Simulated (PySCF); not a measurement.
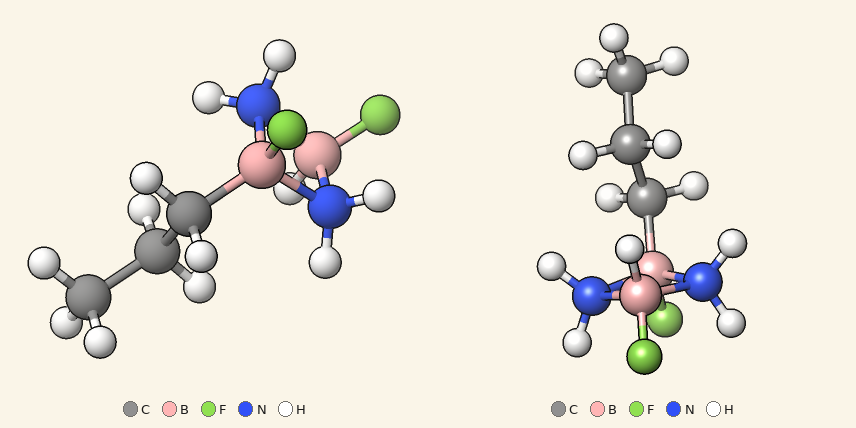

The same structure drawn twice, from different directions.

The geometry was computed by an optimisation with PBE0-D3(BJ)/def2-SVP. No frequency run is at hand to confirm it as a minimum.

Give the formula.

Answer. C₃H₁₂B₂F₂N₂, 21 atoms: 3 carbon, 12 hydrogen, 2 boron, 2 fluorine and 2 nitrogen.

Describe its rings.

Answer. Independent rings (smallest set): 1 of 4 members.

The parts below concern this one geometry. Atoms keep their numbers from picture to picture.

## NMR shielding

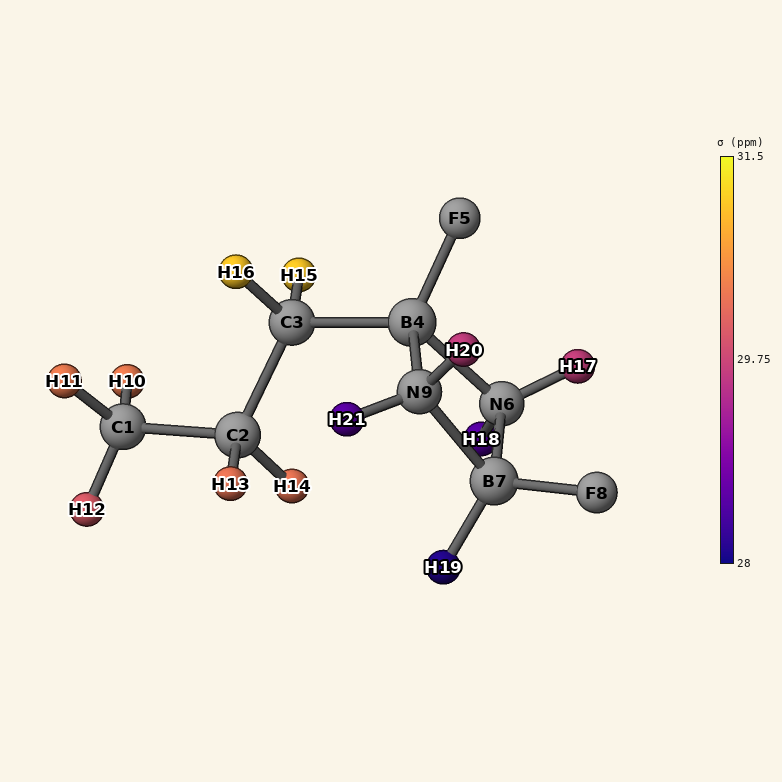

Atoms are coloured by their isotropic NMR shieldings (H only, the others grey). No frequency run is at hand to confirm it as a minimum. Level of theory: GIAO PBE0/pcSseg-1 NMR shielding, non-relativistic, IEF-PCM dimethylsulfoxide (PySCF 2.14.0).

Which H atom is the most shielded (lowest chemical shift)?

Answer. H15, H16 (31.10 ppm).

Which H atom is the least shielded (highest chemical shift)?

Answer. H19 (28.13 ppm).

How wide is the range of H shifts?

Answer. 2.97 ppm.

List the isotropic NMR shieldings of the H atoms.

```json
{"atom": "H10", "σ (ppm)": "30.38"}
{"atom": "H11", "σ (ppm)": "30.37"}
{"atom": "H12", "σ (ppm)": "30.00"}
{"atom": "H13", "σ (ppm)": "30.29"}
{"atom": "H14", "σ (ppm)": "30.31"}
{"atom": "H15", "σ (ppm)": "31.10"}
{"atom": "H16", "σ (ppm)": "31.10"}
{"atom": "H17", "σ (ppm)": "29.68"}
{"atom": "H18", "σ (ppm)": "28.54"}
{"atom": "H19", "σ (ppm)": "28.13"}
{"atom": "H20", "σ (ppm)": "29.65"}
{"atom": "H21", "σ (ppm)": "28.58"}
```

## Electronic properties

No frequency run is at hand to confirm it as a minimum. Method: PBE0/pcSseg-1 in chloroform (IEF-PCM) (PySCF 2.14.0).

Computed properties:

- dipole moment: 1.52 D
- HOMO energy (Kohn–Sham orbital): −7.85 eV
- LUMO energy (Kohn–Sham orbital): 1.17 eV
- HOMO–LUMO gap: 9.02 eV

## Quadrupole coupling

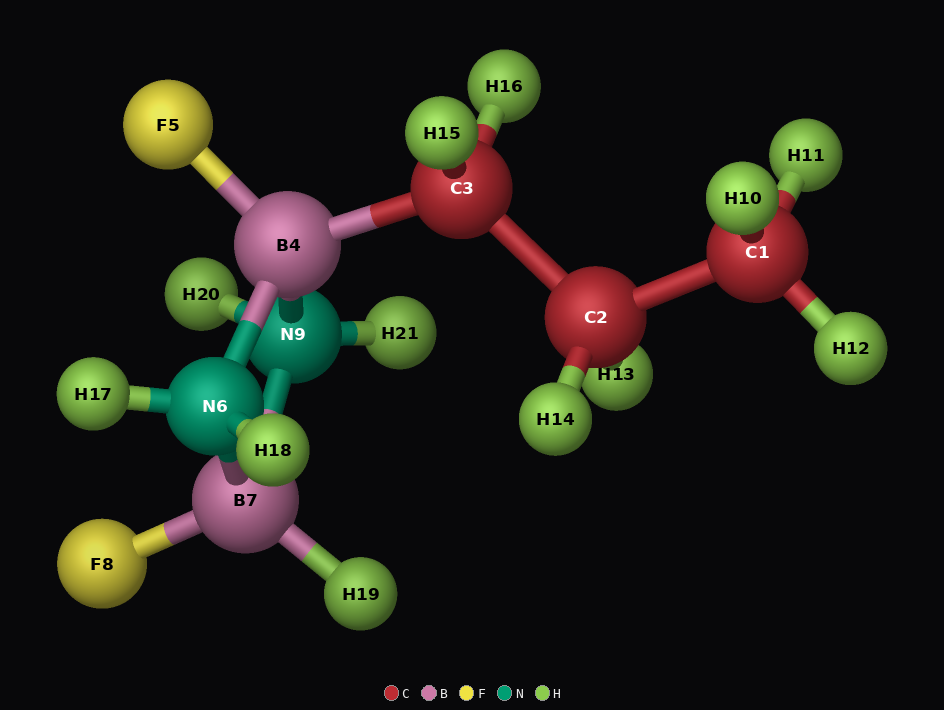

No frequency run is at hand to confirm it as a minimum. Electric field gradients from the ground-state density, PBE0/pcSseg-1 in chloroform (IEF-PCM) (PySCF 2.14.0), non-relativistic apart from any core potentials.

Give the largest field-gradient component, the quadrupole coupling constant and the asymmetry for 11B at B4 (Q = 40.59 mb), 14N at N6 (Q = 20.44 mb), 11B at B7 (Q = 40.59 mb), 14N at N9 (Q = 20.44 mb), 2H at H10 (Q = 2.86 mb), 2H at H11 (Q = 2.86 mb), 2H at H12 (Q = 2.86 mb), 2H at H13 (Q = 2.86 mb).

```csv
atom,V_zz (a.u.),e²qQ/h (MHz),η
B4,−0.196,−1.87,0.11
N6,−0.511,−2.45,0.52
B7,−0.163,−1.56,0.17
N9,−0.512,−2.46,0.51
H10,0.291,0.195,0.02
H11,0.291,0.195,0.02
H12,0.293,0.197,0.02
H13,0.283,0.190,0.04
```

Wall time of the runs with 21 atoms in the input: PBE0/pcSseg-1 NMR shielding (2 runs), 52 to 59 s each; PBE0-D3(BJ)/def2-SVP geometry optimisation, 85 s. They ran on one thread (processor not recorded). Each time covers all that its run computed.
